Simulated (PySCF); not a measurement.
# C₅H₅S₂: one change and its effect

System: C₅H₅S₂, charge −1, SMILES Cc1ccsc1[S-].
Method of the first run: GIAO PBE0/pcSseg-1 NMR shielding, non-relativistic, gas phase (PySCF 2.14.0).

The geometry comes from this level: GFN2-xTB. Text and figures count atoms from 1; the logs count them from 0 in places.

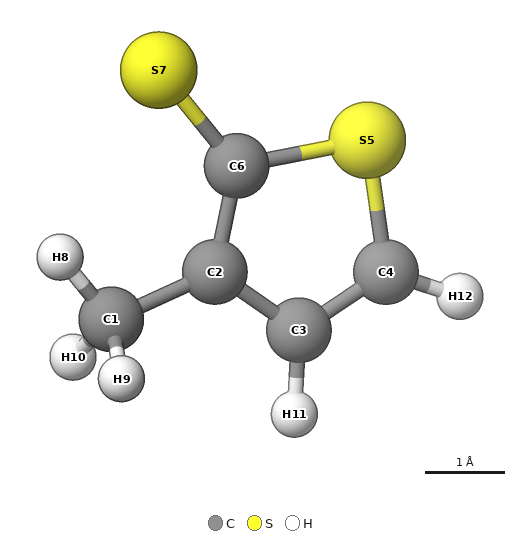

**Figure 1.** The structure as given in the input (ball-and-stick view, seen at a tilt; atoms are numbered from 1 in the order of the input).

The input, the first run:
```
{"job": {"kind": "nmr", "xc": "PBE0", "basis": "pcSseg-1", "pop": true}, "charge": -1, "multiplicity": 1}
C     -1.592986    -0.595661     0.142893
C     -0.231470     0.007334    -0.009081
C      0.967302    -0.700028     0.213627
C      2.092047     0.034617     0.022605
S      1.711317     1.661421    -0.450113
C     -0.038743     1.322176    -0.383160
S     -1.190234     2.494078    -0.735764
H     -2.339369     0.155697    -0.107709
H     -1.763533    -0.932303     1.169345
H     -1.720215    -1.454670    -0.521597
H      0.986126    -1.738624     0.512266
H      3.120958    -0.254722     0.120660
```

The first line tells a small driver script what to run in PySCF; the rest is the geometry in Å.

Launched with:
```bash
OMP_NUM_THREADS=1 python <driver script> task.json out
```

Hardware: 1 CPU thread, shared host.

Output (the first run):
```
coarse grid: 11784 points
cycle   1  E = -989.2727204511  dE =  1.130e+00  |g| = 4.793e-01  |ddm| = 3.711e+00
cycle   2  E = -989.2489556454  dE =  2.376e-02  |g| = 5.817e-01  |ddm| = 1.914e+00
cycle   3  E = -989.3462654464  dE = -9.731e-02  |g| = 1.515e-01  |ddm| = 1.140e+00
cycle   4  E = -989.3523076097  dE = -6.042e-03  |g| = 4.882e-02  |ddm| = 2.168e-01
cycle   5  E = -989.3528203992  dE = -5.128e-04  |g| = 1.903e-02  |ddm| = 7.486e-02
cycle   6  E = -989.3529163013  dE = -9.590e-05  |g| = 4.929e-03  |ddm| = 3.563e-02
cycle   7  E = -989.3529212013  dE = -4.900e-06  |g| = 2.309e-03  |ddm| = 8.264e-03
final grid: 106392 points
cycle   8  E = -989.3997120932  dE = -1.682e-05  |g| = 1.048e-02  |ddm| = 3.351e-02
cycle   9  E = -989.3996721199  dE =  3.997e-05  |g| = 1.601e-02  |ddm| = 3.068e-02
cycle  10  E = -989.3997382078  dE = -6.609e-05  |g| = 1.861e-03  |ddm| = 2.309e-02
cycle  11  E = -989.3997390944  dE = -8.866e-07  |g| = 4.002e-04  |ddm| = 3.035e-03
cycle  12  E = -989.3997391317  dE = -3.732e-08  |g| = 1.455e-04  |ddm| = 5.934e-04
cycle  13  E = -989.3997391373  dE = -5.563e-09  |g| = 4.076e-05  |ddm| = 2.183e-04
cycle  14  E = -989.3997391377  dE = -4.065e-10  |g| = 1.580e-05  |ddm| = 7.254e-05
converged SCF energy = -989.3997391377

GIAO shielding tensors (ppm)
atom      isotropic    diamagn.    paramagn.     s11        s22        s33       span
  0 C      170.122     244.975     -74.853    157.909    165.452    187.005     29.095
  1 C       63.852     255.443    -191.592    -16.475     68.159    139.872    156.347
  2 C       57.866     249.369    -191.503    -24.207     60.901    136.904    161.111
  3 C       80.998     259.033    -178.035      4.266     93.638    145.091    140.825
  4 S      260.126    1056.364    -796.238     20.575    378.976    380.828    360.253
  5 C        2.763     255.938    -253.175    -65.603     -2.690     76.580    142.182
  6 S      512.372    1057.272    -544.900    291.142    521.990    723.985    432.843
  7 H       28.142      28.895      -0.753     22.389     29.519     32.519     10.129
  8 H       30.150      29.128       1.022     25.348     28.202     36.899     11.551
  9 H       30.162      29.178       0.984     25.324     28.306     36.855     11.532
 10 H       25.481      32.505      -7.024     22.852     25.533     28.056      5.204
 11 H       26.622      32.119      -5.498     23.963     25.645     30.256      6.293
```

The second run used a changed input.

The two runs side by side:

| quantity | the first run | the second run |
| --- | --- | --- |
| outcome | converged | converged |
| total energy (hartree) | −989.399739 | −989.776537 |
| HOMO (eV) | −0.14 | 0.85 |
| LUMO (eV) | 4.38 | 3.72 |
| shielding of C1 (ppm) | 170.1 | 163.9 |
| shielding of C2 (ppm) | 63.9 | 62.8 |
| shielding of C3 (ppm) | 57.9 | 60.0 |
| shielding of C4 (ppm) | 81.0 | 83.4 |
| shielding of S5 (ppm) | 260.1 | 251.4 |
| shielding of C6 (ppm) | 2.8 | 8.0 |
| shielding of S7 (ppm) | 512.4 | 476.5 |
| SCF iterations | 14 | 16 |
| basis functions | 158 | 158 |
| wall time (shared host) | 17 s | 24 s |

Which change of the input explains these differences?

The change (lines with − go, lines with + come):
```diff
-"xc": "PBE0"
+"xc": "B97-D"
```

The total energies belong to different methods, so their difference says nothing on which is more stable or more accurate. The HOMO goes from −0.14 to 0.85 eV. The LUMO goes from 4.38 to 3.72 eV. Of all shieldings, the largest change is that of S7, by −35.9 ppm. The functional changes from PBE0 to B97-D. Exact exchange removes part of the self-interaction error of semilocal functionals, which pushes filled and empty levels apart. The SCF takes 16 iterations against 14.

Output (the second run):
```
coarse grid: 11784 points
cycle   1  E = -989.6052949313  dE =  9.284e-01  |g| = 6.241e-01  |ddm| = 3.756e+00
cycle   2  E = -989.3726815281  dE =  2.326e-01  |g| = 1.053e+00  |ddm| = 3.051e+00
cycle   3  E = -989.6937516293  dE = -3.211e-01  |g| = 3.566e-01  |ddm| = 2.407e+00
cycle   4  E = -989.7332025966  dE = -3.945e-02  |g| = 7.993e-02  |ddm| = 5.426e-01
cycle   5  E = -989.7341715141  dE = -9.689e-04  |g| = 5.218e-02  |ddm| = 1.520e-01
cycle   6  E = -989.7348934578  dE = -7.219e-04  |g| = 1.522e-02  |ddm| = 8.982e-02
cycle   7  E = -989.7349540450  dE = -6.059e-05  |g| = 5.741e-03  |ddm| = 2.547e-02
cycle   8  E = -989.7349626484  dE = -8.603e-06  |g| = 9.244e-04  |ddm| = 7.500e-03
final grid: 106392 points
cycle   9  E = -989.7764891353  dE = -6.615e-05  |g| = 1.550e-02  |ddm| = 4.336e-02
cycle  10  E = -989.7762735092  dE =  2.156e-04  |g| = 3.032e-02  |ddm| = 5.515e-02
cycle  11  E = -989.7765276629  dE = -2.542e-04  |g| = 5.378e-03  |ddm| = 5.138e-02
cycle  12  E = -989.7765359659  dE = -8.303e-06  |g| = 2.257e-03  |ddm| = 1.160e-02
cycle  13  E = -989.7765373191  dE = -1.353e-06  |g| = 4.976e-04  |ddm| = 3.040e-03
cycle  14  E = -989.7765373809  dE = -6.184e-08  |g| = 1.569e-04  |ddm| = 7.797e-04
cycle  15  E = -989.7765373875  dE = -6.614e-09  |g| = 5.244e-05  |ddm| = 2.437e-04
cycle  16  E = -989.7765373882  dE = -7.101e-10  |g| = 1.845e-05  |ddm| = 9.022e-05
converged SCF energy = -989.7765373882

GIAO shielding tensors (ppm)
atom      isotropic    diamagn.    paramagn.     s11        s22        s33       span
  0 C      163.881     246.417     -82.536    151.308    158.656    181.679     30.371
  1 C       62.821     254.555    -191.734    -11.561     65.646    134.377    145.938
  2 C       59.962     249.263    -189.301    -16.387     65.778    130.495    146.882
  3 C       83.366     257.977    -174.612     14.985     96.882    138.230    123.245
  4 S      251.439    1057.959    -806.520     17.068    364.493    372.756    355.688
  5 C        7.985     255.435    -247.451    -52.809     12.153     64.610    117.419
  6 S      476.458    1058.842    -582.384    269.659    463.351    696.363    426.704
  7 H       28.317      29.432      -1.115     23.043     29.616     32.292      9.249
  8 H       30.226      29.654       0.572     25.660     28.496     36.522     10.862
  9 H       30.238      29.701       0.537     25.650     28.592     36.471     10.821
 10 H       25.736      33.062      -7.326     23.362     25.704     28.142      4.780
 11 H       26.980      32.250      -5.271     24.491     25.908     30.541      6.050
```

For the second run: The highest filled orbital lies above zero: either the extra electron isn't bound at this level, or the self-interaction error of the functional lifts the level.

Hardware for the timed runs behind this: one thread of Arm Neoverse V2. The machines were shared with other jobs.
